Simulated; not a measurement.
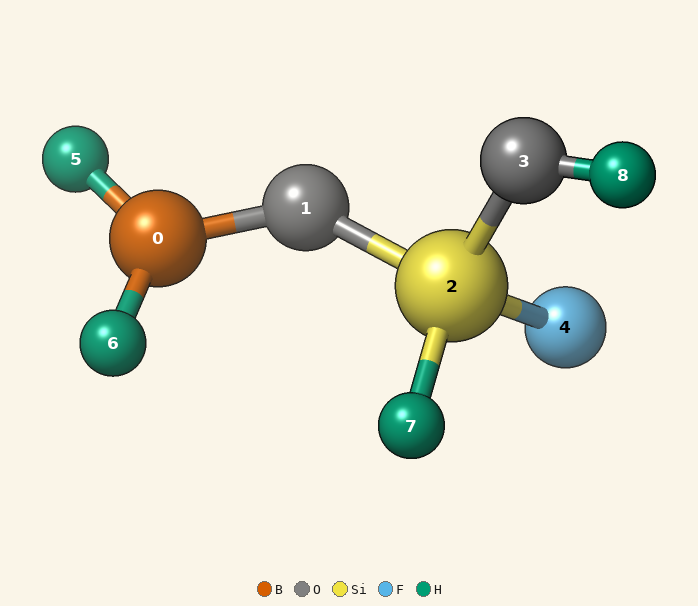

The picture shows the input geometry. Atoms are numbered from 0, in the order of the input.

Input:

```yaml
crystal:
  periodic: [false, false, false]
  atoms:
    - {symbol: B, position_ang: [0.050450, 1.049673, 1.564306]}
    - {symbol: O, position_ang: [0.492504, 0.647540, 0.353091]}
    - {symbol: Si, position_ang: [-0.142306, -0.309918, -0.804795]}
    - {symbol: O, position_ang: [0.867908, -1.567500, -0.950298]}
    - {symbol: F, position_ang: [-0.183723, 0.522012, -2.155104]}
    - {symbol: H, position_ang: [0.756156, 1.771440, 2.207469]}
    - {symbol: H, position_ang: [-1.022696, 0.683190, 1.964597]}
    - {symbol: H, position_ang: [-1.526385, -0.698333, -0.485243]}
    - {symbol: H, position_ang: [0.796491, -2.144504, -1.711222]}
basis:
  gaussian: {orbitals: "6-31G*"}
hamiltonian: {xc: {name: revPBE}}
md: {timestep: 1 fs, n_steps: 20, ensemble: nvt_nose_hoover, temperature: 300, initial_velocities: maxwell_boltzmann, seed: 397}
```

Command:

```sh
dft run in.yaml --threads 2 --pin off --events-out ev --progress --plain --max-ram 4352MiB
```

Output (its end):

```
mean field -15429.41185076 eV, -567.0204270843 hartree, gradient 1.6e-5 eV, S^2 0.000000; 1 other end points of the search recorded, 0 dependent functions left out
the calculation of the forces begins
reference -15429.41189628 eV, -567.0204287571 hartree; 24, 24 occupied and 63, 63 virtual orbitals, 925 factors
md step    20: t =    20.00 fs  T =   184.0 K  F+E_penalty+E_count = -15429.41185076 eV  E_kin = 0.166490 eV  conserved = -15429.24694923 eV  (28 SCF iters)
Total energy: -15429.41189628 eV, -567.0204287571 hartree
Atom 0 at     0.052374     1.048627     1.592706 Å, force     0.312411     0.195315     0.206997 eV/Å
Atom 1 at     0.519439     0.713691     0.345439 Å, force    -0.766610    -0.969296    -0.265118 eV/Å
Atom 2 at    -0.213244    -0.356715    -0.792909 Å, force     1.257432     1.445454    -0.401973 eV/Å
Atom 3 at     0.938152    -1.582147    -0.976022 Å, force    -0.951177     0.294468     0.247193 eV/Å
Atom 4 at    -0.148501     0.559829    -2.182375 Å, force    -0.558904    -0.834314     0.936846 eV/Å
Atom 5 at     0.852102     1.626967     2.313410 Å, force    -0.250518    -0.058759    -0.156746 eV/Å
Atom 6 at    -1.077523     0.804835     1.994741 Å, force     0.161363    -0.099252    -0.255764 eV/Å
Atom 7 at    -1.648589    -0.716886    -0.383934 Å, force     0.725166     0.048306    -0.325290 eV/Å
Atom 8 at     0.627150    -2.318294    -1.540631 Å, force     0.070837    -0.021922     0.013856 eV/Å
Dipole moment:    -0.386165    -0.535253    -0.139287 e Å
```

Self-consistency was reached.

Run time: the run behind this (9 atoms in its input) took 28 s on 2 threads of Arm Neoverse V2. The host was shared, and the program was a development build.
